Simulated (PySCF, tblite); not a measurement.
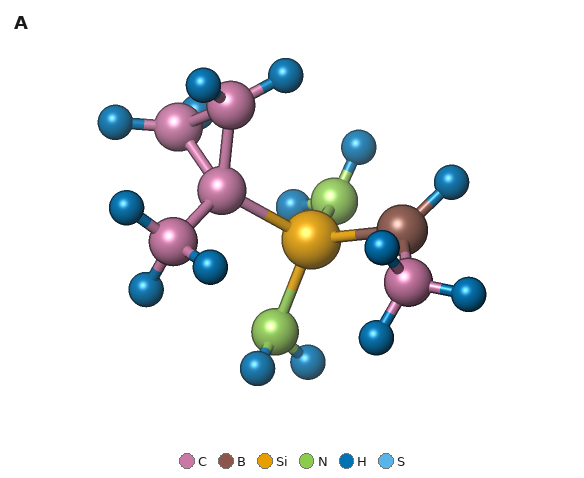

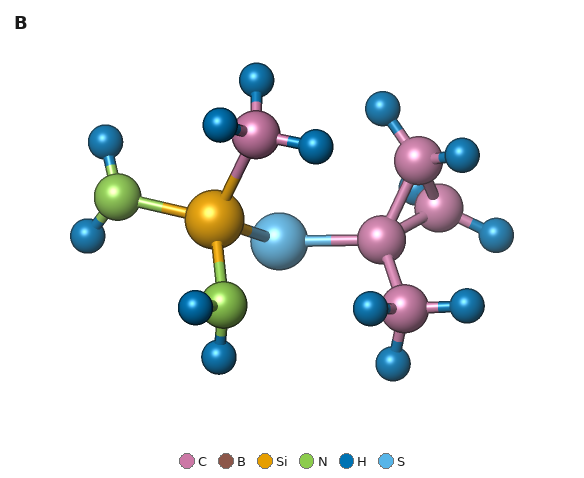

Two related species, optimised with GFN2-xTB; properties computed with PySCF 2.14.0. Both: charge 0, singlet.

Question. Identify both.

Answer. A is C5H15BN2Si (CB[Si](N)(N)C1(C)CC1), B is C5H14N2SSi (CC1(S[Si](C)(N)N)CC1).

Compare them. With PBE0/pcSseg-1: dipole moment (D), HOMO–LUMO gap (eV), HOMO energy (Kohn–Sham orbital) (eV), shielding of Si (ppm), Hirshfeld charge of Si (e), IAO charge of Si (e). With GFN2-xTB: mean Si–C length (Å), mean Si–N length (Å).

| quantity | A | B |
| --- | --- | --- |
| dipole moment (D) | 0.70 | 1.28 |
| HOMO–LUMO gap (eV) | 4.93 | 7.35 |
| HOMO energy (Kohn–Sham orbital) (eV) | −6.55 | −6.47 |
| shielding of Si (ppm) | 360.9 | 347.2 |
| Hirshfeld charge of Si (e) | 0.37 | 0.42 |
| IAO charge of Si (e) | 1.13 | 1.18 |
| mean Si–C length (Å) | 1.920 | 1.893 |
| mean Si–N length (Å) | 1.743 | 1.730 |

Each is one conformer, and GFN2-xTB frequency runs at these geometries show minima.

The geometry is semi-empirical. Around B, Si such bond lengths and angles can be off by a tenth of an ångström or more and by several degrees, and values that hang on the shape move with them.

Wall time of the runs with 23 to 24 atoms in the input: PBE0/pcSseg-1 NMR shielding in PySCF (2 runs), 57 s to 2 min each. They ran on one thread of Arm Neoverse V2 or Intel Xeon Platinum 8259CL. The hosts were shared, so the times are rough.
